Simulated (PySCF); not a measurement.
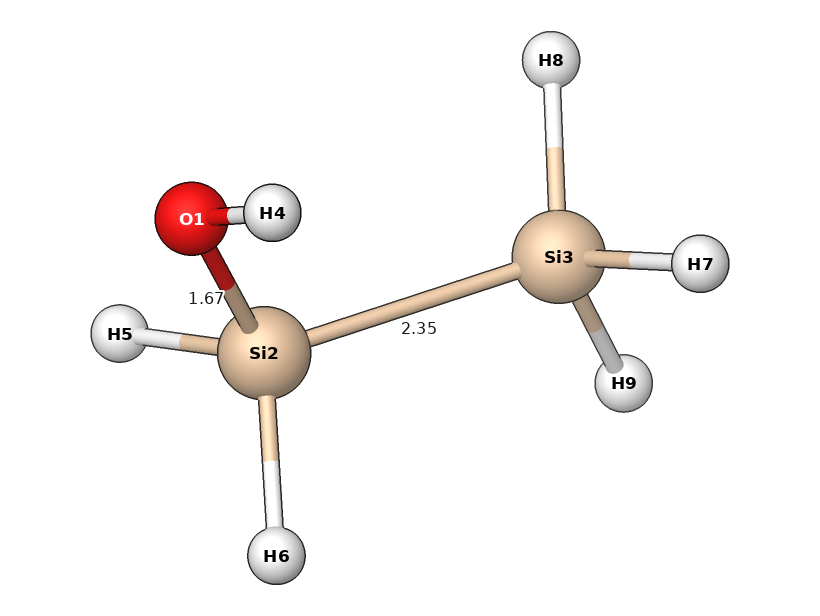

The numbers beside the sticks are distances in Å. Sticks don't show bond order. The geometry was computed by an optimisation with PBE0-D3(BJ)/def2-SVP. No frequency run is at hand to confirm it as a minimum.

Assign a bond order to each marked bond.

Answer. O1–Si2 single; Si2–Si3 single.

Write the SMILES.

Answer. O[SiH2][SiH3]

Time and hardware: the PBE0-D3(BJ)/def2-SVP geometry optimisation behind this (9 atoms in its input) needed 7.4 s on one thread (processor not recorded).
